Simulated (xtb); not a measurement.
**GFN1-xTB run of C3H6FGeN (SMILES F[C]1=CC[NH][GeH2]1)**

What is the vertical ionisation energy of C3H6FGeN at GFN1-xTB? 

The calculation is run with xtb 6.7.1.

19 further runs of the same task are left out: 19 set aside as unsound or not needed.

## 1. The structure to begin with

The species is C3H6FGeN (12 atoms), meant as a singlet with charge 0. SMILES: `F[C]1=CC[NH][GeH2]1`. The shape comes from GFN2-xTB, which is rough for such elements, and wasn't checked as a minimum. This is one conformer, not always the lowest.

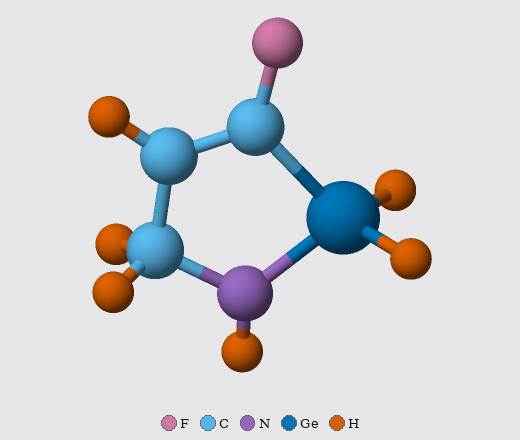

Viewed from a chosen angle; fluorine pink, carbon blue, nitrogen purple, germanium blue, hydrogen orange.

## 2. Energy and forces at GFN1-xTB

input.inp

```
$chrg 0
$spin 0
$end
```

in.coord

```
$coord angs
     0.4086500    -0.3527500     2.6587700  F
     0.2138000    -0.1984600     1.3324800  C
     0.0169000    -1.2254300     0.5178600  C
    -0.1969400    -0.8995000    -0.9238400  C
     0.0043000     0.5287000    -1.1217200  N
     0.1510600     1.5012800     0.3917300  Ge
     0.0010400    -2.2597600     0.8250200  H
    -1.2059300    -1.2181100    -1.2192800  H
     0.5133300    -1.4674200    -1.5393300  H
    -0.2960000     0.8523200    -2.0249300  H
    -1.0152600     2.4038400     0.7436700  H
     1.4050700     2.3352900     0.3595600  H
$end
```

Run with:

```console
$ xtb in.coord --gfn 1 --input input.inp --grad > run.log
```

Standard output:

```text
* xtb version 6.7.1
   ID    Z sym.   atoms
    1    9 F      1
    2    6 C      2-4
    3    7 N      5
    4   32 Ge     6
    5    1 H      7-12

           -------------------------------------------------
          |                Calculation Setup                |
           -------------------------------------------------

          program call               : xtb in.coord --gfn 1 --input input.inp --grad
          coordinate file            : in.coord
          omp threads                :                     1

           -------------------------------------------------
          |                 G F N 1 - x T B                 |
           -------------------------------------------------

      * Hamiltonian:
        H0-scaling (s, p, d)           1.850000    2.250000    2.000000
        zeta-weighting                 0.000000
      * Dispersion:
        s8                             2.400000
        a1                             0.630000
        a2                             5.000000
        s9                             0.000000
      * Repulsion:
        kExp                           1.500000
        rExp                           1.000000
      * Coulomb:
        alpha                          2.000000
        third order                    atomic
        anisotropic                    false
      * Halogen bond correction:
        rad-scale                      1.300000
        damping                        0.440000

          ...................................................
          :                      SETUP                      :
          :.................................................:
          :  # basis functions                  42          :
          :  # atomic orbitals                  41          :
          :  # shells                           25          :
          :  # electrons                        34          :
          :  # halogen bonds                     0          :
          :  max. iterations                   250          :
          :  Hamiltonian                  GFN1-xTB          :
          :  restarted?                      false          :
          :  GBSA solvation                  false          :
          :  PC potential                    false          :
          :  electronic temp.          300.0000000     K    :
          :  accuracy                    1.0000000          :
          :  -> integral cutoff          0.2500000E+02      :
          :  -> integral neglect         0.1000000E-07      :
          :  -> SCF convergence          0.1000000E-05 Eh   :
          :  -> wf. convergence          0.2000000E-04 e    :
          :  Broyden damping             0.4000000          :
          :  net charge                          0          :
          :  unpaired electrons                  0          :
          ...................................................

 iter      E             dE          RMSdq      gap      omega  full diag
   1    -19.6575771 -0.196576E+02  0.747E+00    4.57       0.0  T
   2    -19.7050850 -0.475079E-01  0.444E+00    3.86       1.0  T
   3    -19.6542102  0.508748E-01  0.192E+00    4.16       1.0  T
   4    -19.7095387 -0.553284E-01  0.428E-01    3.89       1.0  T
   5    -19.7151515 -0.561286E-02  0.210E-01    3.93       1.0  T
   6    -19.7164209 -0.126937E-02  0.334E-02    3.92       1.0  T
   7    -19.7164272 -0.623520E-05  0.110E-02    3.93       2.6  T
   8    -19.7164275 -0.387297E-06  0.402E-03    3.93       7.2  T
   9    -19.7164277 -0.177606E-06  0.867E-04    3.93      33.3  T
  10    -19.7164277 -0.659618E-09  0.585E-05    3.93     493.8  T
  11    -19.7164277 -0.219380E-10  0.245E-05    3.93    1177.6  T

   *** convergence criteria satisfied after 11 iterations ***

         #    Occupation            Energy/Eh            Energy/eV
      -------------------------------------------------------------
         1        2.0000           -0.8528267             -23.2066
       ...           ...                  ...                  ...
        11        2.0000           -0.5331086             -14.5066
        12        2.0000           -0.5105184             -13.8919
        13        2.0000           -0.4876933             -13.2708
        14        2.0000           -0.4775006             -12.9935
        15        2.0000           -0.4482536             -12.1976
        16        2.0000           -0.4384271             -11.9302
        17        2.0000           -0.4006126             -10.9012 (HOMO)
        18                         -0.2563229              -6.9749 (LUMO)
        19                         -0.2118469              -5.7646
        20                         -0.2009561              -5.4683
        21                         -0.1870735              -5.0905
        22                         -0.1652890              -4.4977
       ...                                ...                  ...
        41                          0.6040495              16.4370
      -------------------------------------------------------------
                  HL-Gap            0.1442897 Eh            3.9263 eV
             Fermi-level           -0.3284677 Eh           -8.9381 eV

 SCC (total)                   0 d,  0 h,  0 min,  0.016 sec
 SCC setup                      ...        0 min,  0.000 sec (  0.661%)
 Dispersion                     ...        0 min,  0.000 sec (  0.296%)
 classical contributions        ...        0 min,  0.000 sec (  0.129%)
 integral evaluation            ...        0 min,  0.003 sec ( 21.651%)
 iterations                     ...        0 min,  0.005 sec ( 29.278%)
 molecular gradient             ...        0 min,  0.007 sec ( 46.899%)
 printout                       ...        0 min,  0.000 sec (  1.018%)

         :::::::::::::::::::::::::::::::::::::::::::::::::::::
         ::                     SUMMARY                     ::
         :::::::::::::::::::::::::::::::::::::::::::::::::::::
         :: total energy             -19.538555296521 Eh    ::
         :: gradient norm              0.030730724195 Eh/a0 ::
         :: HOMO-LUMO gap              3.926323427885 eV    ::
         ::.................................................::
         :: SCC energy               -19.716427718764 Eh    ::
         :: -> electrostatic           0.049843863038 Eh    ::
         :: repulsion energy           0.182297465040 Eh    ::
         :: dispersion energy         -0.004425042797 Eh    ::
         :: halogen bond corr.         0.000000000000 Eh    ::
         :: add. restraining           0.000000000000 Eh    ::
         :: total charge              -0.000000000000 e     ::
         :::::::::::::::::::::::::::::::::::::::::::::::::::::

           -------------------------------------------------
          |                Property Printout                |
           -------------------------------------------------

    * Orbital Energies and Occupations

         #    Occupation            Energy/Eh            Energy/eV
      -------------------------------------------------------------
         1        2.0000           -0.8528267             -23.2066
       ...           ...                  ...                  ...
         5        2.0000           -0.6292692             -17.1233
         6        2.0000           -0.6028055             -16.4032
         7        2.0000           -0.5774953             -15.7144
         8        2.0000           -0.5694867             -15.4965
         9        2.0000           -0.5567667             -15.1504
        10        2.0000           -0.5520452             -15.0219
        11        2.0000           -0.5331086             -14.5066
        12        2.0000           -0.5105184             -13.8919
        13        2.0000           -0.4876933             -13.2708
        14        2.0000           -0.4775006             -12.9935
        15        2.0000           -0.4482536             -12.1976
        16        2.0000           -0.4384271             -11.9302
        17        2.0000           -0.4006126             -10.9012 (HOMO)
        18                         -0.2563229              -6.9749 (LUMO)
        19                         -0.2118469              -5.7646
        20                         -0.2009561              -5.4683
        21                         -0.1870735              -5.0905
        22                         -0.1652890              -4.4977
        23                         -0.1519397              -4.1345
        24                         -0.1202378              -3.2718
        25                         -0.0919777              -2.5028
        26                         -0.0813419              -2.2134
        27                         -0.0784605              -2.1350
        28                         -0.0543548              -1.4791
       ...                                ...                  ...
        41                          0.6040495              16.4370
      -------------------------------------------------------------
                  HL-Gap            0.1442897 Eh            3.9263 eV
             Fermi-level           -0.3284677 Eh           -8.9381 eV

  Mulliken/CM5 charges         n(s)   n(p)   n(d)
     1F    -0.24150 -0.26288   1.817  5.424  0.000
     2C     0.16560  0.19348   1.107  2.727  0.000
     3C    -0.06612 -0.11428   1.074  2.993  0.000
     4C     0.10699  0.06390   1.000  2.893  0.000
     5N    -0.46854 -0.81530   1.478  3.990  0.000
     6Ge    0.25711  0.17862   1.383  1.971  0.389
     7H     0.05069  0.10788   0.949  0.000  0.000
     8H     0.02552  0.08844   0.974  0.000  0.000
     9H     0.02695  0.09044   0.973  0.000  0.000
    10H     0.21356  0.40867   0.786  0.000  0.000
    11H    -0.03718  0.02741   1.037  0.000  0.000
    12H    -0.03308  0.03361   1.033  0.000  0.000

Wiberg/Mayer (AO) data.
largest (>0.10) Wiberg bond orders for each atom

 ---------------------------------------------------------------------------
     #   Z sym  total        # sym  WBO       # sym  WBO       # sym  WBO
 ---------------------------------------------------------------------------
     1   9 F    1.125 --     2 C    0.931
     2   6 C    3.818 --     3 C    1.798     6 Ge   0.945     1 F    0.931
     3   6 C    3.994 --     2 C    1.798     4 C    1.025     7 H    0.964
     4   6 C    3.978 --     3 C    1.025     9 H    0.969     8 H    0.966
                             5 N    0.963
     5   7 N    3.146 --     6 Ge   1.130     4 C    0.963    10 H    0.921
     6  32 Ge   4.082 --     5 N    1.130     2 C    0.945    12 H    0.895
                            11 H    0.889
     7   1 H    0.998 --     3 C    0.964
     8   1 H    1.014 --     4 C    0.966
     9   1 H    1.019 --     4 C    0.969
    10   1 H    0.956 --     5 N    0.921
    11   1 H    1.000 --     6 Ge   0.889
    12   1 H    1.001 --     6 Ge   0.895
 ---------------------------------------------------------------------------

Topologies differ in total number of bonds
Writing topology from bond orders to xtbtopo.mol

 dipole moment from electron density (au)
     X       Y       Z
  -0.4690  -0.2600  -1.1779  total (Debye):    3.290

           -------------------------------------------------
          | TOTAL ENERGY              -19.538555296521 Eh   |
          | GRADIENT NORM               0.030730724195 Eh/α |
          | HOMO-LUMO GAP               3.926323427885 eV   |
           -------------------------------------------------

------------------------------------------------------------------------
------------------------------------------------------------------------
 total:
 * wall-time:     0 d,  0 h,  0 min,  0.024 sec
 *  cpu-time:     0 d,  0 h,  0 min,  0.024 sec
 * ratio c/w:     0.996 speedup
 SCF:
 * wall-time:     0 d,  0 h,  0 min,  0.016 sec
 *  cpu-time:     0 d,  0 h,  0 min,  0.016 sec
 * ratio c/w:     0.994 speedup
```

Standard error:

```text
normal termination of xtb
```

It took 0.046 s on 1 thread of Intel Xeon Platinum 8259CL at 2.50GHz (Skylake/Cascade Lake), shared host.

(Continued in part 2 of 2.)
